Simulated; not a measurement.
# The band structure of SbAs

A single layer of SbAs with a hexagonal cell, 1.5 Å from its lowest to its highest nuclei, with a = 3.773 Å in the plane. These bands were calculated with the PBEsol functional (a plane-wave cutoff of 420 eV and 6 × 6 × 1 k-points). Dots are the computed points. Zero is the top of the valence band.

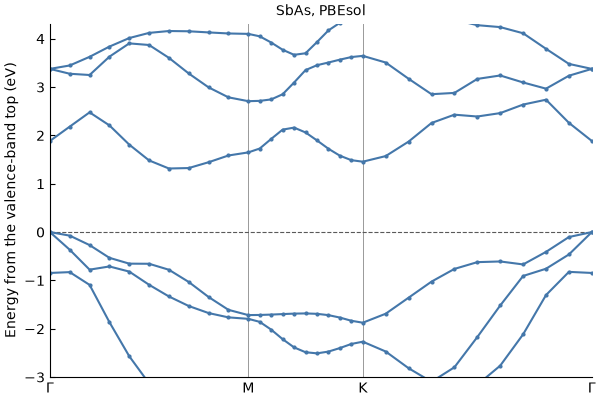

On the lines shown, the highest filled state is at Γ, the lowest empty one between M and Γ (about 40 % of the way from M). That makes an indirect gap of 1.32 eV. Vertical transitions start at 1.89 eV, at Γ. PBEsol as a rule gives too small a gap, so the measured one is probably larger. Spin–orbit coupling is left out.

| point | highest filled (eV) | lowest empty (eV) | difference (eV) |
| --- | --- | --- | --- |
| Γ | 0.00 | 1.89 | 1.89 |
| M | −1.72 | 1.65 | 3.37 |
| K | −1.88 | 1.46 | 3.33 |

Run time: 3.5 s on 4 threads of Arm Neoverse V1, shared host (SCF and bands, PBEsol, SbAs, 2 atoms, k-mesh 6×6×1, cutoff 420 eV).
